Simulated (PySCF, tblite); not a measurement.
# PNH4: protonation

Wanted: protonation for PNH4 (`N=[PH3]`).

Computed with tblite 0.8.0 and PySCF 2.14.0 and routines of our own; the level stands in each step. Atoms count from 0.

## 1. The system as given

6 atoms, charge 0, multiplicity 1; geometry from: start built from the parent or by distance geometry.

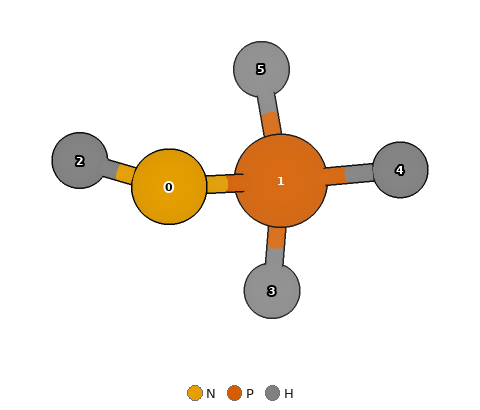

The starting geometry (nitrogen amber, phosphorus orange, hydrogen grey).

## 2. Geometry optimisation with GFN2-xTB

The job: settings as JSON, then the geometry in Å.

```
{"job": {"kind": "relax", "xc": "GFN2-xTB", "basis": "xTB"}, "charge": 0, "multiplicity": 1}
N      1.065500     0.574200    -0.224400
P     -0.416800     0.007500    -0.019800
H      1.829200    -0.096900     0.009400
H     -0.711000    -0.774500    -1.131000
H     -1.342700     1.050000     0.140800
H     -0.417900    -0.756300     1.181900
```

The run is started by

```bash
> OMP_NUM_THREADS=1 python redox_run.py task.json out
```

The driver reads the jobs from task.json and runs them one after another.

Output:

```text
step      E/eV     max force
  0    -202.21600    4.373
  1    -202.42357    2.103
  2    -202.51705    1.225
  3    -202.63269    1.028
  4    -202.70832    0.649
  5    -202.72186    0.460
  6    -202.73213    0.370
  7    -202.74199    0.467
  8    -202.75539    0.552
  9    -202.76539    0.374
 10    -202.77053    0.195
 11    -202.77290    0.211
 12    -202.77607    0.236
 13    -202.77916    0.193
 14    -202.78084    0.141
 15    -202.78155    0.077
 16    -202.78193    0.067
 17    -202.78243    0.097
 18    -202.78310    0.109
 19    -202.78389    0.093
 20    -202.78454    0.079
 21    -202.78488    0.051
 22    -202.78503    0.040
 23    -202.78512    0.030
 24    -202.78520    0.034
 25    -202.78530    0.038
 26    -202.78538    0.031
 27    -202.78542    0.017
 28    -202.78543    0.005
```

Hardware: 1 thread of Arm Neoverse V1, shared host.

Relaxation path:

```
step  energy from step 0 (eV)  largest force (eV/Å)
   0                   0.0000                4.3732
   1                  -0.2076                2.1025
   2                  -0.3011                1.2247
   3                  -0.4167                1.0276
   4                  -0.4923                0.6488
   5                  -0.5059                0.4597
   6                  -0.5161                0.3705
   7                  -0.5260                0.4669
   8                  -0.5394                0.5516
   9                  -0.5494                0.3741
  10                  -0.5545                0.1948
  11                  -0.5569                0.2108
  12                  -0.5601                0.2363
  13                  -0.5632                0.1927
  14                  -0.5648                0.1409
  15                  -0.5656                0.0771
  16                  -0.5659                0.0675
  17                  -0.5664                0.0972
  18                  -0.5671                0.1090
  19                  -0.5679                0.0932
  20                  -0.5685                0.0792
  21                  -0.5689                0.0508
  22                  -0.5690                0.0404
  23                  -0.5691                0.0297
  24                  -0.5692                0.0341
  25                  -0.5693                0.0380
  26                  -0.5694                0.0311
  27                  -0.5694                0.0170
  28                  -0.5694                0.0046
```

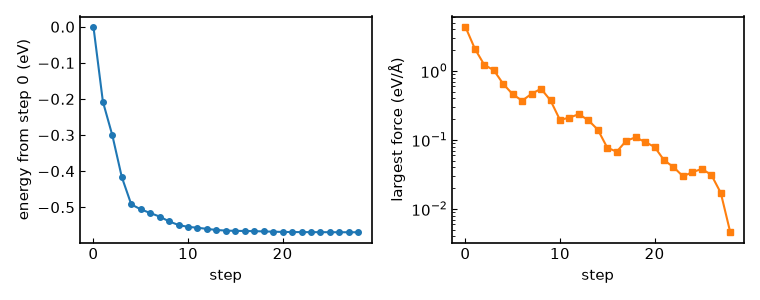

Energy and force, step by step.

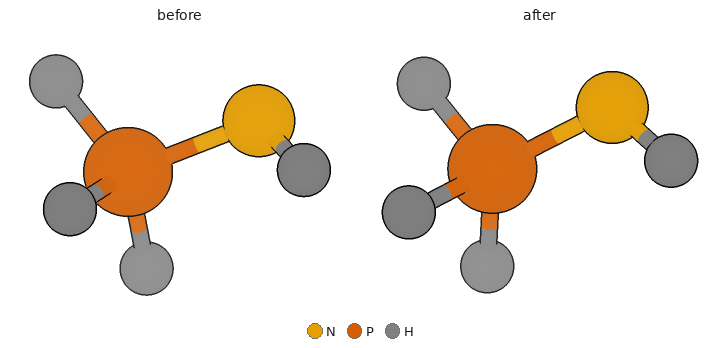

Before and after, at one scale.

Distances of close pairs at the start and the end, largest changes first:

```
 bond  before (Å)  after (Å)  change (Å)
N0–P1       1.600      1.542      -0.059
N0–H2       1.043      1.008      -0.035
P1–H4       1.404      1.376      -0.028
P1–H5       1.424      1.400      -0.024
P1–H3       1.390      1.400      +0.010
```

The next job starts from the end point, and lists it.

## 3. Vibrational analysis with GFN2-xTB

The job: settings as JSON, then the geometry in Å.

```
{"job": {"kind": "ir", "xc": "GFN2-xTB", "basis": "xTB"}, "charge": 0, "multiplicity": 1}
N      1.103637     0.646160    -0.095613
P     -0.283608    -0.017030     0.014073
H      1.883086     0.008424    -0.147620
H     -0.819115    -0.822794    -0.997692
H     -1.216203     0.992361     0.074878
H     -0.661552    -0.803141     1.108824
```

Output:

```text
mode    cm-1     km/mol
  1     409.6    106.22
  2     695.0     50.04
  3     704.3      8.87
  4     925.7     92.19
  5    1044.8     16.34
  6    1057.3     51.59
  7    1129.2     17.40
  8    1263.9    231.93
  9    2247.7    208.49
 10    2282.9    153.23
 11    2471.9    101.60
 12    3417.6      1.96
ZPE 105.570  H(298)-E 117.247  G(298)-E 42.837 kJ/mol  S 249.57 J/(mol K)
```

Hardware: 1 thread of Arm Neoverse V1, shared host.

Which atoms move in the most intense modes:

```
cm⁻¹  km/mol                               atoms
 410   106.2                    H2 74 %, N0 11 %
 695    50.0  H2 34 %, H4 26 %, H5 17 %, H3 17 %
 926    92.2                    H2 53 %, N0 17 %
1057    51.6           H4 61 %, H5 16 %, H3 16 %
1264   231.9                    N0 53 %, P1 34 %
2248   208.5                    H3 50 %, H5 47 %
2283   153.2                    H5 50 %, H3 47 %
2472   101.6                             H4 97 %
```

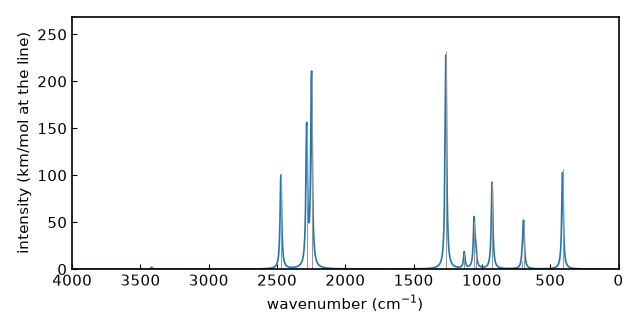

The infrared spectrum from these modes, unscaled. Lines are broadened to a width of 14 cm⁻¹ (Lorentzian).

## 4. Relaxing the molecule at PBE0-D3(BJ)/def2-SVP

The job, as its differences from that of step 3:

```diff
@@ -1,2 +1,2 @@
-{"job": {"kind": "ir", "xc": "GFN2-xTB", "basis": "xTB"}, "charge": 0, "multiplicity": 1}
+{"job": {"xc": "PBE0", "basis": "def2-SVP", "d3": "d3bj", "grid": 1, "kind": "geom"}, "charge": 0, "multiplicity": 1}
 N      1.103637     0.646160    -0.095613
```

Output:

```text
step   0  E = -398.09931229  max force = 0.018871
step   1  E = -398.10217706  max force = 0.005573
step   2  E = -398.10225492  max force = 0.000937
step   3  E = -398.10225792  max force = 0.000132
optimisation converged
```

It took 2.6 s on 1 thread of Arm Neoverse V1, shared host.

Step by step:

```
step  energy from step 0 (eV)  largest force component (eV/Å)
   0                   0.0000                          0.9704
   1                  -0.0780                          0.2866
   2                  -0.0801                          0.0482
   3                  -0.0802                          0.0068
```

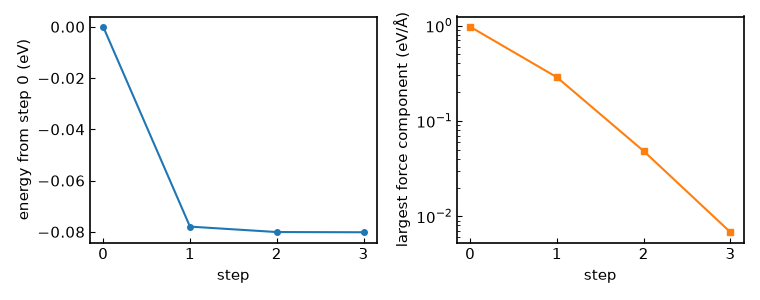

Energy and force, step by step.

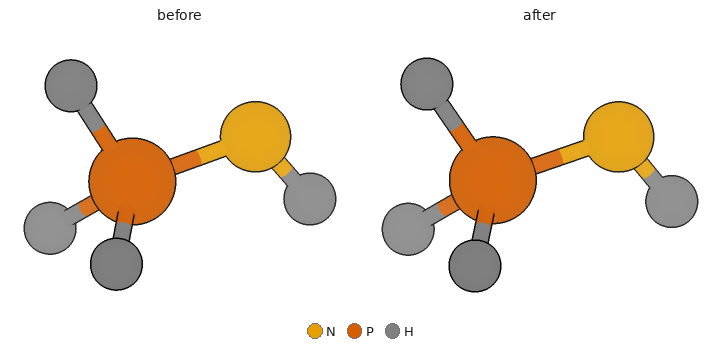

Before and after, at one scale.

Close pairs (by a distance rule), those that changed most:

```
 bond  before (Å)  after (Å)  change (Å)
P1–H5       1.400      1.441      +0.041
P1–H3       1.400      1.441      +0.041
P1–H4       1.376      1.413      +0.038
N0–P1       1.542      1.565      +0.024
N0–H2       1.008      1.019      +0.010
```

The end geometry stands in the next job.

```
                         at the end point                   value
  point group (found at 0.08 Å tolerance)                      Cs
rotational constants (GHz, main isotopes)  91.408, 15.600, 15.200
                        dipole moment (D)                    2.75
```

## 5. Harmonic vibrations (PNH₄): PBE0-D3(BJ)/def2-SVP

The job: settings as JSON, then the geometry in Å.

```
{"job": {"xc": "PBE0", "basis": "def2-SVP", "d3": "d3bj", "grid": 2, "kind": "hessian"}, "charge": 0, "multiplicity": 1}
N      1.144419     0.654767    -0.092194
P     -0.274718     0.002913     0.012034
H      1.913443    -0.011675    -0.142603
H     -0.826791    -0.835260    -1.021832
H     -1.262964     1.011194     0.072540
H     -0.676504    -0.817044     1.126652
```

Output:

```text
coarse grid: 5168 points
cycle   1  E = -397.9802506379  dE =  1.704e-01  |g| = 5.726e-01  |ddm| = 2.259e+00
cycle   2  E = -397.6488333564  dE =  3.314e-01  |g| = 1.249e+00  |ddm| = 2.339e+00
cycle   3  E = -398.0611835007  dE = -4.124e-01  |g| = 4.272e-02  |ddm| = 1.817e+00
cycle   4  E = -398.0617499768  dE = -5.665e-04  |g| = 1.645e-02  |ddm| = 8.729e-02
cycle   5  E = -398.0618284278  dE = -7.845e-05  |g| = 3.246e-03  |ddm| = 2.342e-02
cycle   6  E = -398.0618314848  dE = -3.057e-06  |g| = 3.077e-04  |ddm| = 5.049e-03
final grid: 44408 points
cycle   7  E = -398.1022551013  dE = -2.716e-06  |g| = 5.638e-03  |ddm| = 1.464e-02
cycle   8  E = -398.1022378564  dE =  1.724e-05  |g| = 1.016e-02  |ddm| = 1.562e-02
cycle   9  E = -398.1022624481  dE = -2.459e-05  |g| = 3.920e-04  |ddm| = 1.091e-02
cycle  10  E = -398.1022624955  dE = -4.735e-08  |g| = 5.948e-05  |ddm| = 6.545e-04
cycle  11  E = -398.1022624964  dE = -9.598e-10  |g| = 1.788e-05  |ddm| = 8.660e-05
cycle  12  E = -398.1022624965  dE = -9.209e-11  |g| = 1.295e-06  |ddm| = 2.577e-05
converged SCF energy = -398.1022624965

mode    cm-1
  1     411.3
  2     753.5
  3     778.5
  4     891.5
  5    1081.5
  6    1128.7
  7    1134.3
  8    1233.4
  9    2277.4
 10    2319.9
 11    2499.8
 12    3608.3
ZPE 108.369  H(298)-E 119.908  G(298)-E 45.548 kJ/mol  S 249.40 J/(mol K)
```

Run time: 11 s. Hardware: 1 thread of Arm Neoverse V1, shared host; peak memory 0.67 GiB.

Zero-point energy 108.37 kJ/mol (xTB gave 105.57).

## 6. Single point (PNH4): wB97X-D3(BJ)/def2-TZVP

Geometry: PBE0-D3(BJ)/def2-SVP.

The job: settings as JSON, then the geometry in Å.

```
{"job": {"kind": "sp", "xc": "wB97X", "basis": "def2-TZVP", "d3": "d3bj", "grid": 2}, "charge": 0, "multiplicity": 1}
N      1.144419     0.654767    -0.092194
P     -0.274718     0.002913     0.012034
H      1.913443    -0.011675    -0.142603
H     -0.826791    -0.835260    -1.021832
H     -1.262964     1.011194     0.072540
H     -0.676504    -0.817044     1.126652
```

Output:

```text
coarse grid: 5168 points
cycle   1  E = -398.4618438439  dE =  1.200e-01  |g| = 5.603e-01  |ddm| = 1.725e+00
cycle   2  E = -398.4388432142  dE =  2.300e-02  |g| = 6.855e-01  |ddm| = 8.394e-01
cycle   3  E = -398.5411364787  dE = -1.023e-01  |g| = 3.372e-02  |ddm| = 4.633e-01
cycle   4  E = -398.5415397865  dE = -4.033e-04  |g| = 1.105e-02  |ddm| = 3.883e-02
cycle   5  E = -398.5415866153  dE = -4.683e-05  |g| = 2.980e-03  |ddm| = 1.568e-02
cycle   6  E = -398.5415908497  dE = -4.234e-06  |g| = 7.758e-04  |ddm| = 5.698e-03
final grid: 44408 points
cycle   7  E = -398.5390400084  dE = -1.308e-05  |g| = 1.860e-03  |ddm| = 1.076e-02
cycle   8  E = -398.5390403841  dE = -3.757e-07  |g| = 1.683e-03  |ddm| = 2.120e-03
cycle   9  E = -398.5390409187  dE = -5.346e-07  |g| = 2.866e-04  |ddm| = 1.101e-03
cycle  10  E = -398.5390409476  dE = -2.883e-08  |g| = 1.303e-04  |ddm| = 3.733e-04
cycle  11  E = -398.5390409546  dE = -7.004e-09  |g| = 2.537e-05  |ddm| = 2.027e-04
converged SCF energy = -398.5390409546
```

Wall time 2.3 s (1 thread of Arm Neoverse V1, shared host).

Orbitals, density, ELF and potential are computed afterwards from the orbital file.

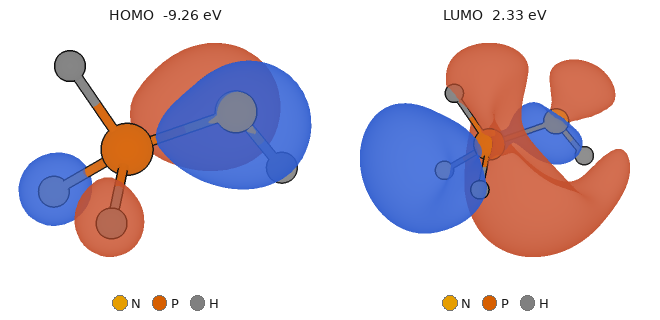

Frontier orbitals at wB97X/def2-TZVP; each surface holds 70 % of the orbital's density, blue and red mark the sign.

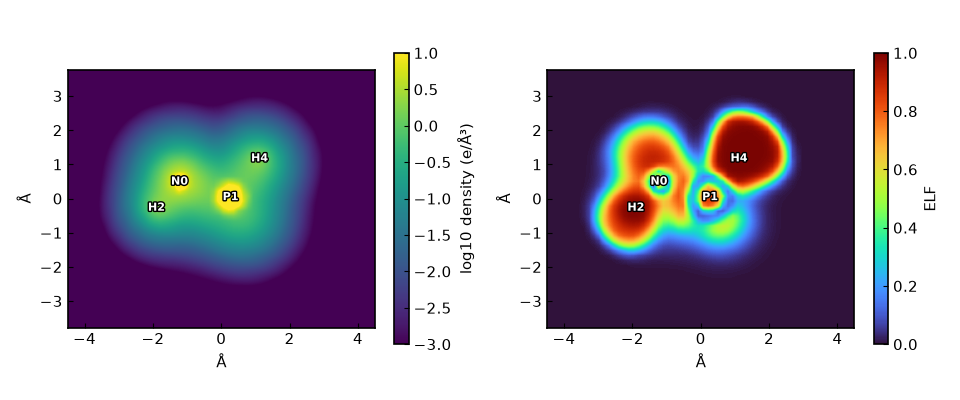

Density (left) and ELF (right) in a plane through or near 4 of the atoms.

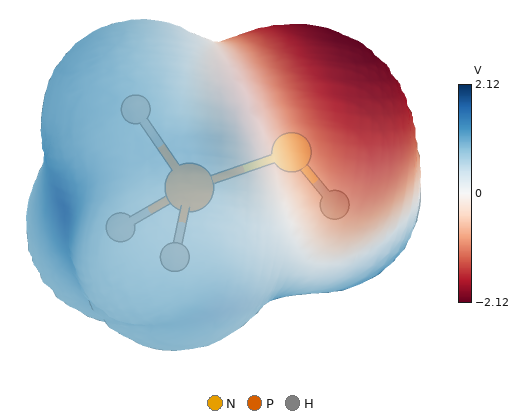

The potential that a unit positive charge feels on the 0.002 e/bohr³ surface, from -2.12 V near N0 to 1.49 V near H5.

(Continued in part 2 of 2.)
